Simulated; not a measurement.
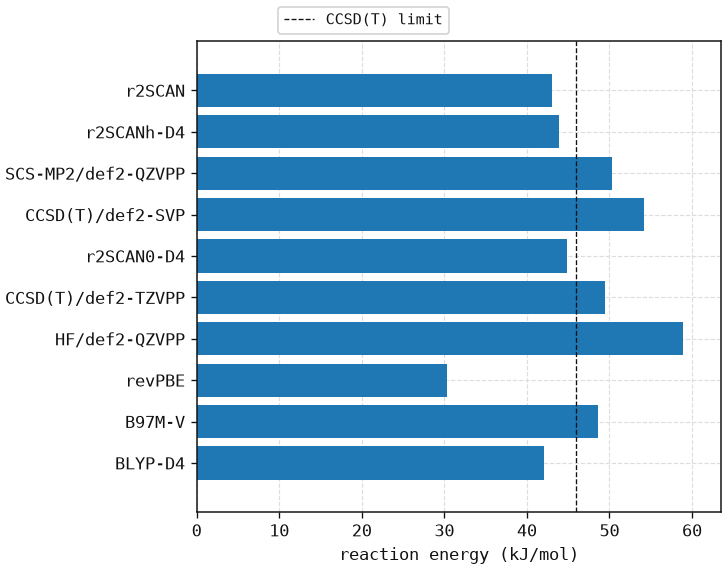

Electronic reaction energy of AlSiNH₆O (O[SiH2][NH][AlH2]) + AsH₃ ([AsH3]) → SiAsH₅O (O[SiH2][AsH2]) + AlNH₄ ([NH2][AlH2]) (SMILES in brackets) at several levels (functionals in def2-TZVPP unless a basis is named), isolated molecules at PBE0-D4 triple-zeta geometries, minima by their frequencies, no zero-point or thermal terms. The line is frozen-core CCSD(T) at the basis limit (MP2 extrapolated from triple and quadruple zeta, plus CCSD(T) less MP2 in a smaller set). No dispersion term is added to r2SCAN and revPBE. The distance of SCS-MP2/def2-QZVPP, CCSD(T)/def2-SVP and CCSD(T)/def2-TZVPP to the limit includes basis error.

### What range do the values span, the line included?

From 30.4 kJ/mol (revPBE) to 58.8 kJ/mol (HF/def2-QZVPP).

### What do zero-point energy and temperature add?

Zero-point change 6.1 kJ/mol; at 298.15 K and 1 bar the CCSD(T) limit plus thermal terms gives an enthalpy of reaction of 51.9 and a free energy of 49.0 kJ/mol (harmonic PBE0-D4 modes, ideal gas).

Note: no scalar relativity up to krypton; outer-core shells are correlated without core-valence functions, which makes the correlated values less sure; one conformer of each flexible molecule.
